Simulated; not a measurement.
```sh
dft run in.yaml --threads 2 --pin off --events-out ev --progress --plain --max-ram 4352MiB
```

```yaml
crystal:
  periodic: [false, false, false]
  atoms:
    - {symbol: O, position_ang: [0.436628, -1.279110, -1.004320]}
    - {symbol: Si, position_ang: [-0.111723, 0.025856, -0.375219]}
    - {symbol: O, position_ang: [0.332964, 0.260322, 1.235366]}
    - {symbol: F, position_ang: [-1.741587, 0.173086, -0.303927]}
    - {symbol: H, position_ang: [0.237315, 1.331217, -1.038522]}
    - {symbol: H, position_ang: [0.846413, -0.511391, 1.486622]}
basis:
  gaussian: {orbitals: "def2-TZVPPD.json"}
total_charge: -1
hamiltonian: {xc: r2scan, dispersion: d4}
```

Work out the structure from the coordinates.

The species is FH2O2Si(-). As SMILES it reads `[O-][Si@H](O)F`. It has no ring. Among its groups: Si–H bond, Si–O bond. The point group is C1. Coordination: 1 Si tetrahedral; 1 O bent.

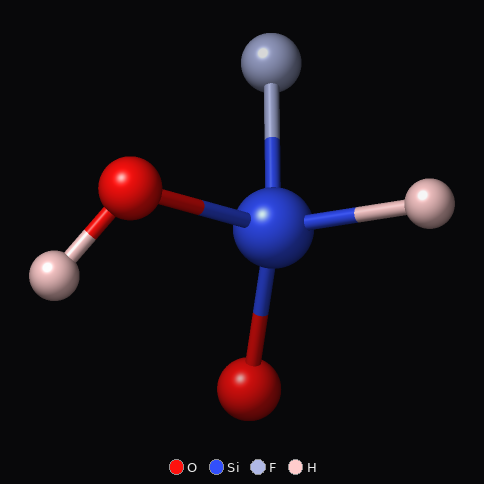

The r2SCAN-D4/def2-TZVPPD run behind this (6 atoms in its input) took 4 s (wall time) on 2 threads of Arm Neoverse V2. The host was shared with other jobs. The program was a development build.
